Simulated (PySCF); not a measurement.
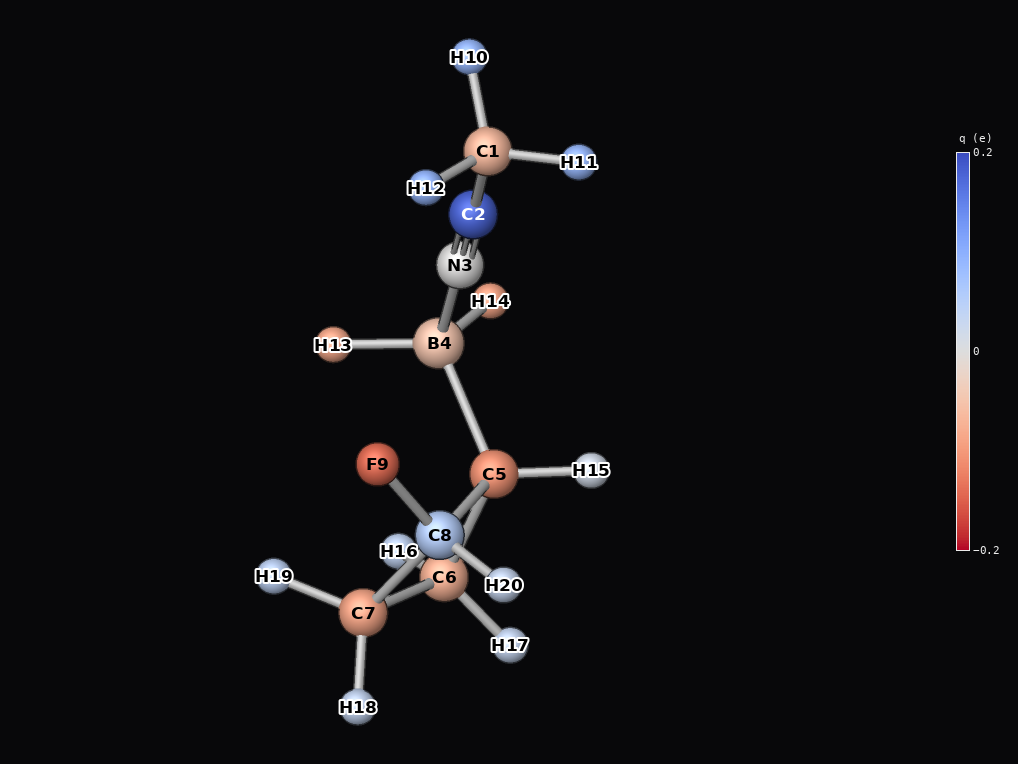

Atoms are coloured by their Hirshfeld charges. Computed geometry: GFN2-xTB optimisation. No frequency run is at hand to confirm it as a minimum. Method: PBE0/pcSseg-1, gas phase (PySCF 2.14.0).

> Which atom carries the highest charge (most positive or least negative)?

C2 (0.18 e).

> And the lowest?

F9 (−0.14 e).

Give the Hirshfeld charges atom by atom.

```csv
atom,value (e)
C1,−0.06
C2,0.18
N3,0.00
B4,−0.05
C5,−0.10
C6,−0.07
C7,−0.08
C8,0.05
F9,−0.14
H10,0.09
H11,0.09
H12,0.09
H13,−0.08
H14,−0.09
H15,0.02
H16,0.04
H17,0.03
H18,0.03
H19,0.04
H20,0.03
```

The geometry is semi-empirical. Around B such bond lengths and angles can be off by a tenth of an ångström or more and by several degrees, and values that hang on the shape move with them.

The PBE0/pcSseg-1 NMR shielding run behind this (20 atoms in its input) took 70 s of wall time on one thread of Arm Neoverse N1, with a peak memory of 0.86 GiB. The host was shared with other jobs, which can slow a run.
